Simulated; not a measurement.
# Single-point calculation, with input and output: SiH2S2

System: SiH2S2, SMILES S[Si]S.
Method: NEVPT2/3-21G, RHF, full.

The geometry comes from this level: PBE0-D4/def2-TZVP.

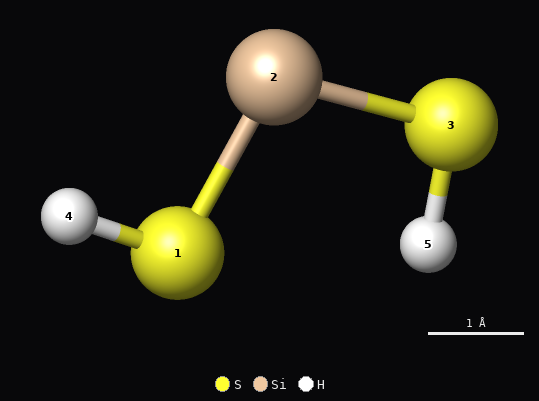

Figure 1. The input geometry (ball-and-stick view, seen at an oblique angle; atoms are numbered from 1 in the order of the input). Bond lengths as drawn: H–S 1.34 to 1.35 Å and S–Si 2.14 to 2.15 Å.

**Input file**
```yaml
crystal:
  periodic: [false, false, false]
  atoms:
    - {symbol: S, position_ang: [-0.640700, -1.023800, -0.541200]}
    - {symbol: Si, position_ang: [-0.655200, 0.968900, 0.237800]}
    - {symbol: S, position_ang: [1.426500, 1.117300, 0.734200]}
    - {symbol: H, position_ang: [-1.954700, -1.042200, -0.825100]}
    - {symbol: H, position_ang: [1.874100, -0.093900, 0.352900]}
basis:
  gaussian:
    orbitals: 3-21G.json
    fitting: {mean_field: cc-pVTZ-jkfit, correlation: cc-pVTZ-rifit}
hamiltonian: {pseudopotentials: {relativity: full}}
correlation:
  method: sc_nevpt2
  active_space: {window: {electrons: 4, orbitals: 3}}
accuracy: high
```

Hardware: 1 thread of Intel Xeon (Sapphire Rapids), 288 GiB of memory available, shared host.

Command:
```bash
dft run run.yaml --threads 1 --pin off --max-ram 2610MiB --events-out events.jsonl --progress --plain --runs-dir runs
```

**The program's output**
```
Error: YAML parse error: error: line 13 column 46: unknown variant `full`, expected one of scalar, none
  --> <input>:13:46
   |
11 |     orbitals: 3-21G.json
12 |     fitting: {mean_field: cc-pVTZ-jkfit, correlation: cc-pVTZ-rifit}
13 | hamiltonian: {pseudopotentials: {relativity: full}}
   |                                              ^ unknown variant `full`, expected one of scalar, none
14 | correlation:
15 |   method: sc_nevpt2
   |
```

**Outcome**

| quantity | value |
| --- | --- |
| outcome | refused by the program |

Some settings of this run were drawn to be unusual or wrong (relativity set to full (from scalar)). The program refused the input: “YAML parse error: error: line 13 column 46: unknown variant `full`, expected one of scalar, none --> <input>:13:46 | 11 | orbitals: 3-21G.json 12 | fitting: {mean_field: cc-pVTZ-jkfit, correlation: cc-pVTZ-rifit} 13 | hamiltonian: {pseudopotentials: {relativity: full}} | ^ unknown variant `full`, expected one of …”

The run behind this (5 atoms in its input) lasted 0.02 s of wall time on one thread of Intel Xeon Platinum 8488C (Sapphire Rapids). The machine was shared, and the program was a development build.
